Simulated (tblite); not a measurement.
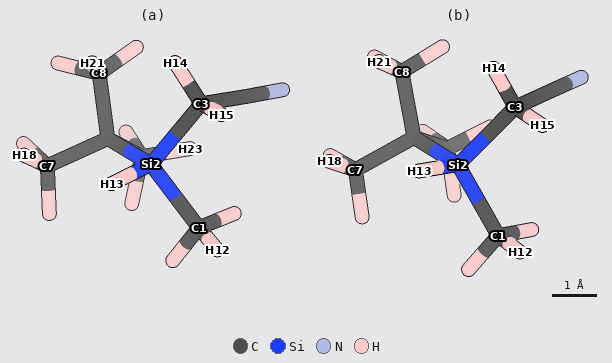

The structure of C7H15NSi before (left) and after (right) a relaxation, at one scale.

A stick model, seen from a free direction.

Level of theory: GFN2-xTB geometry optimisation, gas phase in tblite 0.8.0. 

Question: What changed between the two?

Answer: Over 107 geometry steps the energy falls by 0.597 eV. The atom that moves furthest after the best rigid fit is an H atom (0.53 Å). By element the largest moves are H 0.53 Å, N 0.36 Å, C 0.28 Å, Si 0.03 Å. Near-neighbour distances that change, for instance: C–Si 1.882 → 1.930 Å, C–H 1.125 → 1.090 Å, H–Si 1.442 → 1.476 Å, C–C 1.502 → 1.531 Å. Among the angles between lasting bonds that change: C–Si–H 113.4° → 104.6°, C–C–H 106.1° → 110.3°, C–C–C 112.6° → 108.6°. Among other motions, groups turn about C–C by about 20°. Cost: 1.9 s on 1 thread of Arm Neoverse N1, with other jobs on the host.
